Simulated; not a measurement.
## Electronic structure of C4H8F2 in real space

```csv
atom,x (Å),y (Å),z (Å)
C,-1.7160,0.8970,-0.0467
C,-0.2193,0.7271,-0.0479
F,0.2981,1.3154,1.0990
C,0.2305,-0.7185,-0.1210
C,1.7120,-0.9032,0.0787
F,-0.4458,-1.4627,0.8371
H,-2.1545,0.3777,0.8057
H,-1.9718,1.9556,0.0096
H,-2.1445,0.4853,-0.9634
H,0.2304,1.2520,-0.9005
H,-0.0810,-1.1078,-1.0988
H,2.2680,-0.3664,-0.6934
H,2.0126,-0.5194,1.0538
H,1.9683,-1.9615,0.0167
```

Geometry: PBE0-D4/def2-TZVP.

All numbers below come from RKS PBE0-D4/def2-TZVPP.

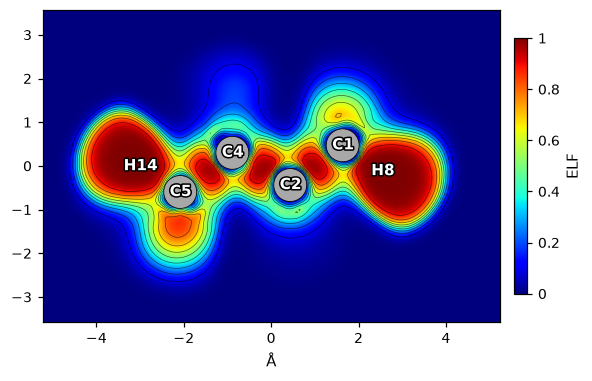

Figure 1. Electron localisation function on the plane of atoms C1, C2 and C4. Grey discs cover the atomic cores.

Q: What does the map show?

A: The plane passes through C and H nuclei.
C–C (1.51 Å): the ELF peaks at about 0.95 between the atoms: a covalent bond.
C–H (1.09 Å): the ELF climbs to about 1 towards the hydrogen, as it does in any bond to H; a covalent bond by its length.

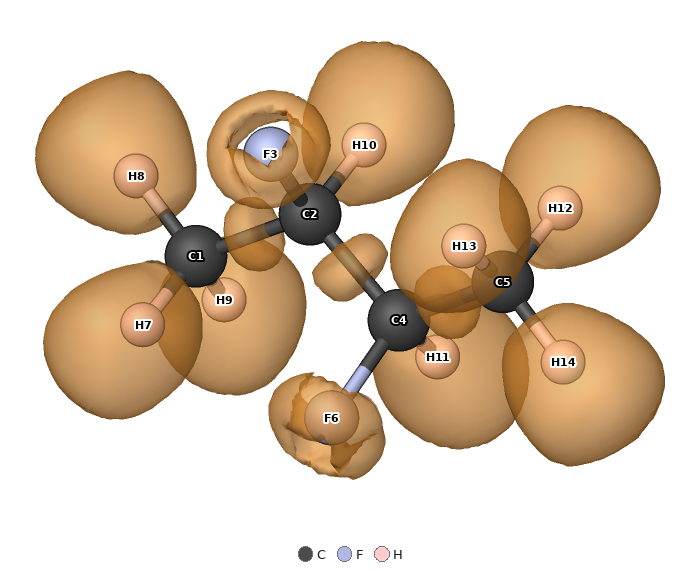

Figure 2. Isosurface of the ELF at 0.85 (orange), seen at a tilt. Core shells and regions of very low density are left out.

Q: Identify the bonds, lone pairs and shells in this picture.

A: The ELF exceeds this value in three regions between bonded C–C atoms (shared pairs), eight regions around hydrogen nuclei and two regions wrapped around F (its lone pairs, merged into a ring or cap). Profiles from the grid: C–F (1.39 Å): the ELF peaks at about 0.80 between the atoms, as expected for a shared but strongly polarised pair.

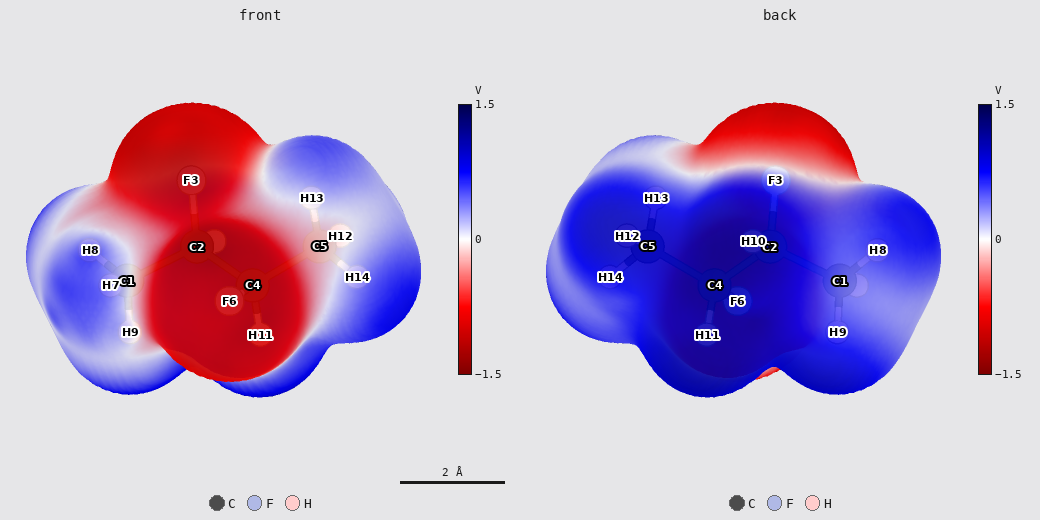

Figure 3. The molecular electrostatic potential painted on the density surface at 0.002 e/bohr³, seen from the front and from behind; red is negative and blue positive.

Q: Describe the electrostatic potential map.

A: The most negative region (about −1.1 V) lies over F3 and F6, the most positive (about +1.1 V) over C2, C4, H10 and H11.

Run time: the PBE0-D4/def2-TZVPP single point behind this (14 atoms in its input) took 3.4 s on 4 threads of AMD EPYC 7R32. Launch command: `dft run in.yaml --threads 4 --pin off --events-out ev --progress --plain --max-ram 11315MiB`. The host was shared, so the time is rough. The program was a development build.
